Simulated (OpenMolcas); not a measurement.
# B2O2: excited-state calculation (part 1 of 4)

System: B2O2 (diboron dioxide), SMILES O=BB=O.
Method: CASPT2/ANO-S-VDZ (OpenMolcas 26.06).

Some settings of this run were made unusual or wrong on purpose. The geometry comes from this level: PBE0-D4/def2-TZVP.

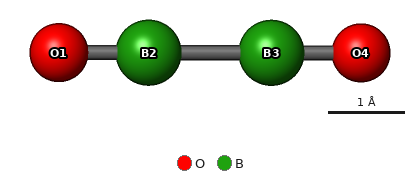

Fig. 1: The input geometry (ball-and-stick view, seen on its broad side; atoms are numbered from 1 in the order of the input).

## The input
```
* B2O2 CASPT2
>>> EXPORT MOLCAS_PRINT=2

&GATEWAY
  COORD
  coord.xyz
  BASIS
  ANO-S-VDZ
  GROUP
  NoSym

&SEWARD

&RASSCF
  FILEORB
  $CurrDir/step2.RasOrb
  SPIN
  1
  NACTEL
  6 0 0
  INACTIVE
  10
  RAS2
  6
  CIROOT
  3 3 1
  ORBLISTING
  Nothing
  StateAverage

&CASPT2
  MULTISTATE
  all
```

## File coord.xyz
```
4

O     -0.743090     0.459760     1.817650
B     -0.302300     0.187070     0.739120
B      0.302150    -0.186920    -0.739220
O      0.743230    -0.459920    -1.817550
```

Hardware: 1 thread of Arm Neoverse V1, 24 GiB of memory available, shared host.

Run as:
```bash
export MOLCAS_MEM=1860
pymolcas step13.input > step13.log
```

## Log
```
--- Start Module: gateway ---

                                              &GATEWAY

                       available to each process: 1.9 GB of memory, 1 thread

++    Symmetry information:
      ---------------------

                    Character Table for C1

                             E
                    a        1  x, y, xy, Rz, z, xz, Ry, yz, Rx, I
--

++    Basis set information:
      ----------------------

      Basis set label: O.ANO-S...3S2P.

      Electronic valence basis set:
      ------------------
      Associated Effective Charge   8.000000 au
      Associated Actual Charge      8.000000 au
      Nuclear Model: Point charge

      Shell  nPrim  nBasis  Cartesian Spherical Contaminant
         s      10       3        X
         p       6       2        X

      Basis set label: B.ANO-S...3S2P.

      Electronic valence basis set:
      ------------------
      Associated Effective Charge   5.000000 au
      Associated Actual Charge      5.000000 au
      Nuclear Model: Point charge

      Shell  nPrim  nBasis  Cartesian Spherical Contaminant
         s      10       3        X
         p       6       2        X

      Basis set label: O.ANO-S...3S2P.

      Electronic valence basis set:
      ------------------
      Associated Effective Charge   8.000000 au
      Associated Actual Charge      8.000000 au
      Nuclear Model: Point charge

      Shell  nPrim  nBasis  Cartesian Spherical Contaminant
         s      10       3        X
         p       6       2        X
--

++    Molecular structure info:
      -------------------------

                    ************************************************
                    **** Cartesian Coordinates / bohr, angstrom ****
                    ************************************************

     Center  Label                x              y              z                     x              y              z
        1      O1              -1.404237       0.868820       3.434861             -0.743090       0.459760       1.817650
        2      B2              -0.571264       0.353511       1.396734             -0.302300       0.187070       0.739120
        3      B3               0.570981      -0.353228      -1.396923              0.302150      -0.186920      -0.739220
        4      O4               1.404501      -0.869123      -3.434672              0.743230      -0.459920      -1.817550

                    ***************************************
                    *    InterNuclear Distances / bohr    *
                    ***************************************

               1 O1            2 B2            3 B3            4 O4
    1 O1       0.000000
    2 B2       2.261271        0.000000
    3 B3       5.361065        3.099795        0.000000
    4 O4       7.622331        5.361060        2.261266        0.000000

                    *******************************************
                    *    InterNuclear Distances / angstrom    *
                    *******************************************

               1 O1            2 B2            3 B3            4 O4
    1 O1       0.000000
    2 B2       1.196613        0.000000
    3 B3       2.836954        1.640341        0.000000
    4 O4       4.033564        2.836951        1.196610        0.000000
--

            Nuclear Potential Energy             66.76222292 au

--- Stop Module: gateway /rc=_RC_ALL_IS_WELL_ ---

--- Start Module: seward ---

                                              &SEWARD

                       available to each process: 1.9 GB of memory, 1 thread

               SEWARD will generate:
                  Multipole Moment integrals up to order  2
                  Kinetic Energy integrals
                  Nuclear Attraction integrals (point charge)
                  One-Electron Hamiltonian integrals
                  Velocity integrals
                  Orbital angular momentum around (  0.0000  -0.0000   0.0000 )
                  Velocity quadrupole around (  0.0000  -0.0000   0.0000 )
                  Two-Electron Repulsion integrals

                   Integrals are discarded if absolute value <: 1.00E-14
                   Integral cutoff threshold is set to       <: 1.00E-16

            Nuclear Potential Energy             66.76222292 au

      Basis set specifications :
      Symmetry species         a
      Basis functions           36

--- Stop Module: seward /rc=_RC_ALL_IS_WELL_ ---

--- Start Module: rasscf ---

                                              &RASSCF

                       available to each process: 1.9 GB of memory, 1 thread

      Header of the ONEINT file:
      --------------------------

      OrdInt status: non-squared

      Cartesian coordinates in angstrom:
      -----------------------------------------------------
      No.  Label        X            Y            Z
      -----------------------------------------------------
       1   O1        -0.74309000   0.45976000   1.81765000
       2   B2        -0.30230000   0.18707000   0.73912000
       3   B3         0.30215000  -0.18692000  -0.73922000
       4   O4         0.74323000  -0.45992000  -1.81755000
      -----------------------------------------------------
      Nuclear repulsion energy =   66.76222292

++    Wave function specifications:
      -----------------------------

      Number of closed shell electrons          20
      Number of electrons in active shells       6
      Max number of holes in RAS1 space          0
      Max nr of electrons in RAS3 space          0
      Number of inactive orbitals               10
      Number of active orbitals                  6
      Number of secondary orbitals              20
      Spin quantum number                      0.0
      State symmetry                             1
--

++    Orbital specifications:
      -----------------------

      Symmetry species                           1
                                                 a
      Frozen orbitals                            0
      Inactive orbitals                         10
      Active orbitals                            6
      RAS1 orbitals                              0
      RAS2 orbitals                              6
      RAS3 orbitals                              0
      Secondary orbitals                        20
      Deleted orbitals                           0
      Number of basis functions                 36
--

++    CI expansion specifications:
      ----------------------------

      Number of CSFs                           175
      Number of spin combinations              210
      Number of determinants                   400
      Number of root(s) required                 3
      Root chosen for geometry opt.              3
      CI roots used                              1     2     3
      weights                                0.333 0.333 0.333
      highest root included in the CI            3
      max. size of the explicit Hamiltonian    175
--

++    Optimization specifications:
      ----------------------------

      RASSCF algorithm: Conventional
      Maximum number of macro iterations       200
      Maximum number of SX iterations          100
      Threshold for RASSCF energy            1.000E-08
      Threshold for max MO rotation          1.000E-01
      Threshold for max BLB element          1.000E-04
      Level shift parameter                  5.000E-01
      Make Quasi-Newton update
--

      The MO-coefficients are taken from the file:
      step2.RasOrb
      Title: RASSCF average (pseudo-natural) orbitals

      Total molecular charge    0.00

      ************************************************************************************************************************
      *                                            Wave function control section                                             *
      ************************************************************************************************************************

                                         RASSCF iterations: Energy and convergence statistics
                                         ----------------------------------------------------

          iter iter root      energy       change     param      element    value   shift minimum  type update hh:mm:ss
 Nr of preliminary CI iterations:   1
        1   1    3    0  -198.99689774    0.00E+00   1.04E-06   11  22 1 -6.65E-07   0.29   0.00    SX    NO    0:00:00
        2   1    3    0  -198.99689774   -6.57E-12   5.68E-07   11  22 1 -3.05E-07   0.29   0.00    SX    NO    0:00:00
        3   1    2    0  -198.99689774   -1.99E-12  -3.83E-07    7  26 1 -1.65E-07   0.29   0.00    SX    NO    0:00:00
        4   1    2    0  -198.99689774    1.71E-13   2.34E-07    7  16 1 -1.25E-07   0.29   0.00    SX    NO    0:00:00
      Convergence after  4 iterations
        5   1    2    0  -198.99689774   -5.97E-13   2.34E-07    7  16 1 -8.85E-08   0.29   0.00    SX    NO    0:00:00

      ************************************************************************************************************************
                                                      Wave function printout:
                       occupation of active orbitals, and spin coupling of open shells (u,d: Spin up or down)
      ************************************************************************************************************************

      Note: transformation to natural orbitals
      has been made, which may change the order of the CSFs.

      printout of CI-coefficients larger than  0.05 for root  1
      energy=    -199.191853
      conf/sym  111111     Coeff  Weight
             1  222000  -0.93887 0.88147
             2  22ud00  -0.18349 0.03367
             6  2u20d0   0.18349 0.03367
            11  220200   0.09918 0.00984
            18  2udud0  -0.08738 0.00763
            26  u2du0d  -0.05651 0.00319
            31  202020   0.09918 0.00984
            39  ud20ud   0.05651 0.00319
            46  022002   0.05386 0.00290
            47  2uudd0  -0.08127 0.00660

      printout of CI-coefficients larger than  0.05 for root  2
      energy=    -198.903637
      conf/sym  111111     Coeff  Weight
             3  22u0d0   0.69820 0.48748
             5  2u2d00   0.69820 0.48748
            12  220ud0  -0.05793 0.00336
            17  2ud200  -0.05793 0.00336
            19  2ud020   0.05793 0.00336
            30  202ud0   0.05793 0.00336

      printout of CI-coefficients larger than  0.05 for root  3
      energy=    -198.895203
      conf/sym  111111     Coeff  Weight
             2  22ud00  -0.41627 0.17328
             3  22u0d0  -0.55642 0.30960
             5  2u2d00   0.55642 0.30960
             6  2u20d0  -0.41627 0.17328
            11  220200   0.06508 0.00424
            12  220ud0   0.06811 0.00464
            17  2ud200  -0.05476 0.00300
            19  2ud020  -0.05476 0.00300
            30  202ud0   0.06811 0.00464
            31  202020  -0.06508 0.00424

      Natural orbitals and occupation numbers for root  1
      sym 1:   1.980108   1.942930   1.942930   0.056818   0.056818   0.020397

      Natural orbitals and occupation numbers for root  2
      sym 1:   1.985629   1.495525   1.495526   0.504350   0.504349   0.014620

      Natural orbitals and occupation numbers for root  3
      sym 1:   1.985880   1.496574   1.496573   0.503294   0.503295   0.014384

      ************************************************************************************************************************
      *                                                    Final results                                                     *
      ************************************************************************************************************************

++    Final optimization conditions:
      ------------------------------

      Average CI energy                            -198.99689774
      RASSCF energy for state  3                   -198.89520311
      Super-CI energy                                -0.00000000
      RASSCF energy change                           -0.00000000
      Max change in MO coefficients              -3.338E-07
      Max non-diagonal density matrix element     2.343E-07
      Maximum BLB matrix element                 -8.846E-08
      (orbital pair   7,  16 in symmetry   1)
      Norm of electronic gradient            3.642E-02
--

      Final state energy(ies):
      ------------------------

::    RASSCF root number  1 Total energy:   -199.19185264
::    RASSCF root number  2 Total energy:   -198.90363747
::    RASSCF root number  3 Total energy:   -198.89520311
      Von Neumann Entropy (Root   1) =  0.45480

      Mulliken population analysis for root number:  1
      -----------------------------------------------

++    Molecular charges:
      ------------------

      Mulliken charges per centre
      ---------------------------

                O1      B2      B3      O4
      Total    8.1864  4.8185  4.5392  8.4558

      N-E     -0.1864  0.1815  0.4608 -0.4558

      Total electronic charge=   26.000000

      Total            charge=   -0.000000
--

      Expectation values of various properties for root number:  1
      -----------------------------------------------------------

++    Molecular properties:
      ---------------------

      Charge (e):
                      =   -0.0000
      Dipole Moment (debye):
      Origin of the operator (angstrom)=    0.0000   -0.0000    0.0000
                   X= -6.1722E-01               Y=  3.8221E-01               Z=  1.5076E+00           Total=  1.6733E+00
      Quadrupole Moment (debye*angstrom):
      Origin of the operator (angstrom)=    0.0000   -0.0000    0.0000
                  XX= -2.2992E+01              XY=  1.2813E+00              XZ=  5.0639E+00              YY= -2.1714E+01
                  YZ= -3.1335E+00              ZZ= -3.3306E+01
      In traceless form (debye*angstrom)
                  XX=  4.5181E+00              XY=  1.9219E+00              XZ=  7.5959E+00              YY=  6.4347E+00
                  YZ= -4.7003E+00              ZZ= -1.0953E+01
--

      LoProp population analysis for root number:  1
      -----------------------------------------------

++    LoProp analysis:
      ----------------

++    Static properties:
      ------------------

      LoProp Charges per center

                   O1       B2       B3       O4
      Nuclear      8.0000   5.0000   5.0000   8.0000
      Electronic  -8.2369  -4.7398  -4.5999  -8.4234

      Total       -0.2369   0.2602   0.4001  -0.4234
--

      Natural Bond Order analysis for root number:  1

++    Natural Bond Order analysis
      ---------------------------
      Based on LoProp computed density
      -------------------------------------------------------------------------------------
      Atom A       Atom B       Bond Order
        B2           B3             0.778
      -------------------------------------------------------------------------------------
      NBO located      1.555 electrons involved in    1 bonds.
      NBO located      0.997 non-bonded electrons on atom O1
      NBO located      0.971 non-bonded electrons on atom B2
      NBO located      0.970 non-bonded electrons on atom B3
      NBO located      0.997 non-bonded electrons on atom O4
      NBO located      0.929 non-bonded electrons on atom O4
      NBO located      0.902 non-bonded electrons on atom O4
      The remaining    7.210 electrons are to be considered as diffuse
--

--

      Von Neumann Entropy (Root   2) =  1.69174

      Mulliken population analysis for root number:  2
      -----------------------------------------------

++    Molecular charges:
      ------------------

      Mulliken charges per centre
      ---------------------------

                O1      B2      B3      O4
      Total    8.0567  4.8845  4.5850  8.4737

      N-E     -0.0567  0.1155  0.4150 -0.4737

      Total electronic charge=   26.000000

      Total            charge=   -0.000000
--

      Expectation values of various properties for root number:  2
      -----------------------------------------------------------
```

Time and hardware: the OpenMolcas run behind this (4 atoms in its input) needed 3.9 s of wall time on one thread of Arm Neoverse V1. The machine was shared with other jobs.
